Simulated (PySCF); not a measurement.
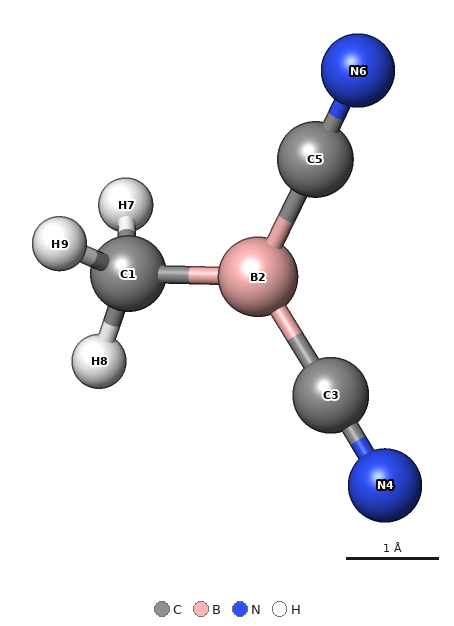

Figure 1. The structure (ball-and-stick view, seen at a tilt; atoms are numbered from 1 in the order of the input). Bond lengths as drawn: B–C 1.52 to 1.56 Å, C–H 1.09 Å and C–N 1.15 Å.

**NMR shielding calculation, with input and output: C$_{3}$H$_{3}$BN$_{2}$**

C$_{3}$H$_{3}$BN$_{2}$, computed with GIAO HCTH407/pcSseg-1 NMR shielding, non-relativistic, gas phase (PySCF 2.14.0).

The geometry comes from this level: GFN2-xTB. Figures and captions count atoms from 1; the log counts them from 0 in places.

What the program printed:
```
coarse grid: 8328 points
cycle   1  E = -250.2826745265  dE =  5.654e-01  |g| = 5.455e-01  |ddm| = 2.817e+00
cycle   2  E = -249.9377558048  dE =  3.449e-01  |g| = 1.314e+00  |ddm| = 1.205e+00
cycle   3  E = -250.3149196543  dE = -3.772e-01  |g| = 4.305e-01  |ddm| = 9.048e-01
cycle   4  E = -250.3589327302  dE = -4.401e-02  |g| = 4.628e-02  |ddm| = 2.705e-01
cycle   5  E = -250.3594201955  dE = -4.875e-04  |g| = 1.581e-02  |ddm| = 5.210e-02
cycle   6  E = -250.3594882780  dE = -6.808e-05  |g| = 4.186e-03  |ddm| = 1.831e-02
cycle   7  E = -250.3594900340  dE = -1.756e-06  |g| = 3.331e-03  |ddm| = 4.004e-03
cycle   8  E = -250.3594924364  dE = -2.402e-06  |g| = 7.615e-04  |ddm| = 2.070e-03
final grid: 82936 points
cycle   9  E = -250.3883823231  dE = -6.010e-05  |g| = 5.560e-03  |ddm| = 3.804e-02
cycle  10  E = -250.3883564271  dE =  2.590e-05  |g| = 1.158e-02  |ddm| = 1.151e-02
cycle  11  E = -250.3883856653  dE = -2.924e-05  |g| = 4.662e-03  |ddm| = 8.431e-03
cycle  12  E = -250.3883905156  dE = -4.850e-06  |g| = 3.503e-04  |ddm| = 2.415e-03
cycle  13  E = -250.3883904878  dE =  2.774e-08  |g| = 4.976e-04  |ddm| = 4.529e-04
cycle  14  E = -250.3883905446  dE = -5.677e-08  |g| = 6.150e-05  |ddm| = 2.756e-04
cycle  15  E = -250.3883905457  dE = -1.038e-09  |g| = 9.393e-06  |ddm| = 6.222e-05
cycle  16  E = -250.3883905457  dE = -2.257e-11  |g| = 2.913e-06  |ddm| = 9.323e-06
```

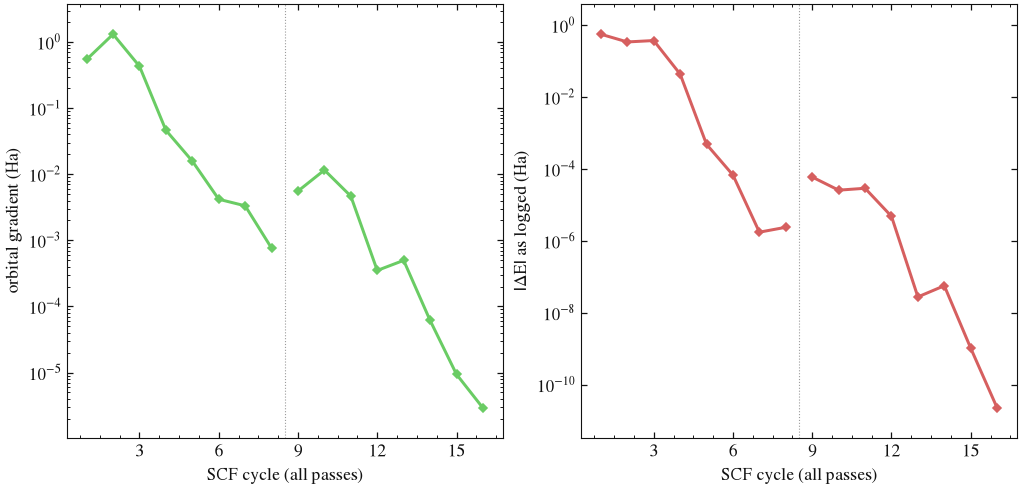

Figure 2. Convergence of the self-consistent field: orbital gradient and size of the energy change against the SCF cycle. The dotted line marks the change from a coarse to the final integration grid. The first 8 cycles use a coarse grid, the final grid takes over at cycle 9, and the field converges after 16 cycles in all.

```
converged SCF energy = -250.3883905457

GIAO shielding tensors (ppm)
atom      isotropic    diamagn.    paramagn.     s11        s22        s33       span
  0 C      164.939     251.597     -86.658    125.242    182.529    187.046     61.804
  1 B       52.354     191.587    -139.233    -34.151     65.004    126.209    160.360
  2 C       57.052     260.334    -203.282    -54.259    -52.969    278.385    332.644
  3 N     -115.666     336.916    -452.582   -300.508   -219.401    172.913    473.421
  4 C       57.586     260.473    -202.887    -54.942    -51.334    279.036    333.978
  5 N     -114.283     337.094    -451.377   -293.490   -224.946    175.587    469.077
  6 H       30.330      29.229       1.101     26.849     28.681     35.461      8.612
  7 H       29.814      29.911      -0.097     26.577     28.997     33.869      7.291
  8 H       30.521      29.065       1.455     26.999     28.608     35.955      8.957
```

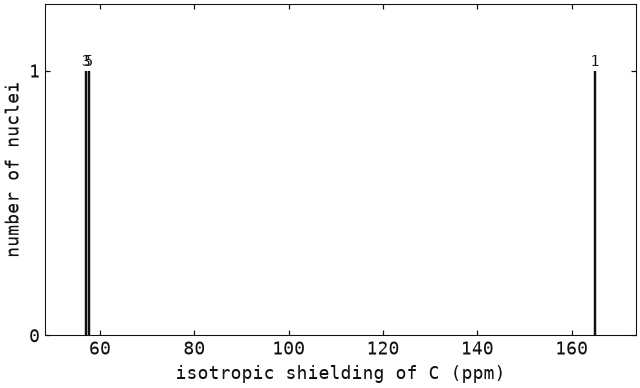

Figure 3. Isotropic shieldings of the carbon nuclei in this fixed geometry, labelled by atom number; shielding grows to the right, so chemical shift grows to the left. The least shielded is C3 (57.1 ppm), the most shielded C1 (164.9 ppm).

The run was set up as follows.

Input:
```
{"job": {"kind": "nmr", "xc": "HCTH407", "basis": "pcSseg-1", "pop": false}, "charge": 0, "multiplicity": 1}
C     -1.111102    -0.470864     0.135190
B      0.328068     0.115060    -0.047337
C      1.560588    -0.773567    -0.089671
N      2.481799    -1.457805    -0.126110
C      0.538038     1.615167    -0.183429
N      0.687547     2.749118    -0.283249
H     -1.776526    -0.116294    -0.652983
H     -1.149570    -1.556743     0.157458
H     -1.545281    -0.098079     1.064952
```

The first line tells a small driver script what to run in PySCF; the rest is the geometry in Å.

Command:
```bash
OMP_NUM_THREADS=1 python <driver script> task.json out
```

Key numbers:

| quantity | value |
| --- | --- |
| outcome | converged |
| total energy | −250.388391 hartree |
| HOMO | −8.92 eV |
| LUMO | −4.70 eV |
| dipole moment | 3.45 D |
| isotropic shielding, C | 57.1 to 164.9 ppm |
| isotropic shielding, B | 52.4 ppm |
| isotropic shielding, N | −115.7 to −114.3 ppm |
| isotropic shielding, H | 29.8 to 30.5 ppm |
| hardware | 1 CPU thread, shared host |
| wall time | 7.3 s |
| peak memory | 0.58 GiB |

Notes:

Settings chosen away from the usual ones: HCTH407/pcSseg-1.

Hardware: one thread of Intel Xeon 6975P-C. The machine was shared with other jobs.
